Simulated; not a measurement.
Strength of the C–C bond: C4H8 → C3H5 + CH3

Species: C4H8 (1-butene) `C=CCC`, singlet; C3H5 `[CH2]C=C`, doublet; CH3 (methyl radical) `[CH3]`, doublet. 

Shapes, held fixed at every level: PBE0-D4/def2-TZVP. Flexible molecules stand in one conformer, not always the lowest. Programs: an electronic-structure code. The zero-point and thermal change to 298 K, harmonic and unscaled (PBE0-D4/def2-TZVP), is -26.3 kJ/mol.

| level | kind | ΔH(298 K) (kJ/mol) |
| --- | --- | --- |
| HF/def2-SVP | Hartree–Fock | +178.3 |
| PBE-D4/def2-TZVPP | GGA | +305.6 |
| BHLYP-D4/def2-TZVPP | global hybrid | +279.6 |
| r2SCAN0-D4/def2-TZVPP | global hybrid | +271.3 |
| wB97M-V/def2-TZVPP | range-separated hybrid | +315.3 |
| wB97X-V/def2-TZVPP | range-separated hybrid | +316.0 |
| B2PLYP/def2-TZVPP | double hybrid | +297.5 |

B2PLYP/def2-TZVPP gives ΔH(298 K) = +297.5 kJ/mol; the levels span +178.3 to +316.0. The median of the levels is +297.5. Hartree–Fock misses the correlation of the pair that is broken and comes out low. No measured value is set beside it here. Spin contamination: C3H5 (⟨S²⟩ up to 0.95). Open shells run unrestricted unless RO is named.

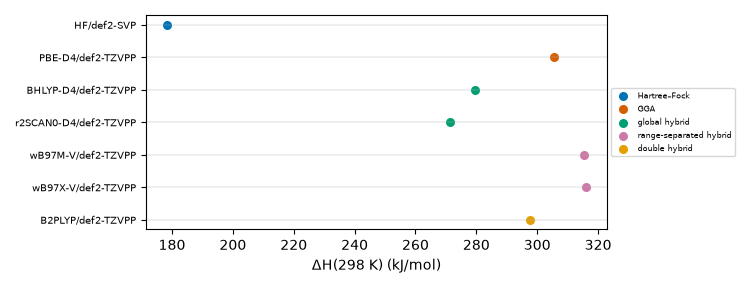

The values of the table, level by level.

Run times: 24 timed runs behind this (inputs of 4 to 12 atoms) took 0.35 s to 1.8 min of wall time each (median 2.9 s), on 2 threads (processor not recorded). Among them: BHLYP-D4/def2-TZVPP single point (3 runs), 0.35 to 2.7 s each; PBE0-D4/def2-TZVP vibrational analysis (3 runs), 3.1 s to 1.8 min each. The times give a sense of scale, and aren't a controlled comparison. The program was a development build.
